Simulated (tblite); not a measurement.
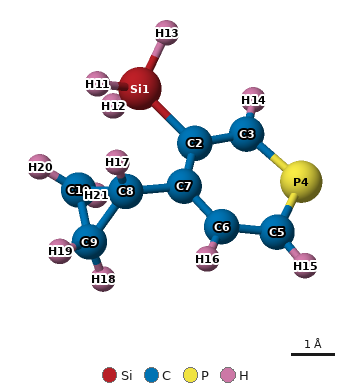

C8H11PSi, before the relaxation. The picture is a ball-and-stick view, seen from a free direction.

Theory: GFN2-xTB geometry optimisation, gas phase (tblite).

```xyz
21

Si    1.5754   -1.5710    0.7387
C     1.0931    0.2223    0.4369
C     1.9319    1.1241    1.0951
P     1.5951    2.8254    0.8384
C     0.2201    3.0064   -0.2117
C    -0.3498    1.8420   -0.6665
C     0.0473    0.5733   -0.3699
C    -0.7858   -0.5160   -0.9684
C    -2.2315   -0.6723   -0.6858
C    -1.2618   -1.5629    0.0484
H     1.1069   -2.4207   -0.3709
H     0.9738   -1.9940    2.0050
H     3.0306   -1.6980    0.7473
H     2.7457    0.8074    1.7230
H    -0.1478    3.9957   -0.4965
H    -1.2167    1.9764   -1.3257
H    -0.3463   -0.9820   -1.8709
H    -2.7955    0.0053   -0.0456
H    -2.8217   -1.1035   -1.5195
H    -1.2635   -2.6164   -0.2158
H    -1.1085   -1.2246    1.1140
```

Q: What does the optimiser find from here?

A: The energy falls by 0.817 eV in 109 geometry steps. The largest move after the best rigid fit is that of H11, 0.74 Å. Largest moves by element: H 0.74 Å, C 0.38 Å, Si 0.23 Å, P 0.18 Å. Some distances before and after: C10–H21 1.128 → 1.079 Å, C2–C7 1.367 → 1.401 Å, C8–C10 1.535 → 1.505 Å, C9–H19 1.109 → 1.080 Å. Bond angles that change, for instance: C2–C3–P4 116.2° → 127.5°, C3–P4–C5 109.9° → 99.3°, P4–C5–C6 116.1° → 125.0°. Among other motions, torsion angles change about Si1–C2 by about 30°, C7–C8 by about 20°.

The structure at the end:

```xyz
21

Si    1.7948   -1.5813    0.6619
C     1.2139    0.2033    0.3967
C     2.0092    1.2234    0.8927
P     1.7285    2.9300    0.7825
C     0.2440    2.9115   -0.1096
C    -0.4154    1.7745   -0.5219
C     0.0183    0.4755   -0.2804
C    -0.7950   -0.6645   -0.7865
C    -2.2918   -0.6122   -0.8403
C    -1.6160   -1.4960    0.1614
H     1.7995   -2.3073   -0.6103
H     0.9208   -2.2559    1.6225
H     3.1610   -1.5319    1.1874
H     2.9199    0.9433    1.4100
H    -0.1864    3.8733   -0.3618
H    -1.3326    1.9009   -1.0841
H    -0.3071   -1.2088   -1.5889
H    -2.7933    0.2677   -0.4667
H    -2.7903   -1.0693   -1.6821
H    -1.6433   -2.5656    0.0200
H    -1.6478   -1.1936    1.1972
```

After the run, drawn alike:

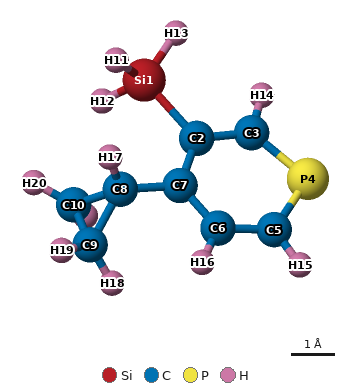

The GFN2-xTB geometry optimisation behind this (21 atoms in its input) needed 0.9 s on one thread of Arm Neoverse V2, with a peak memory of 0.18 GiB. The host was shared with other jobs.
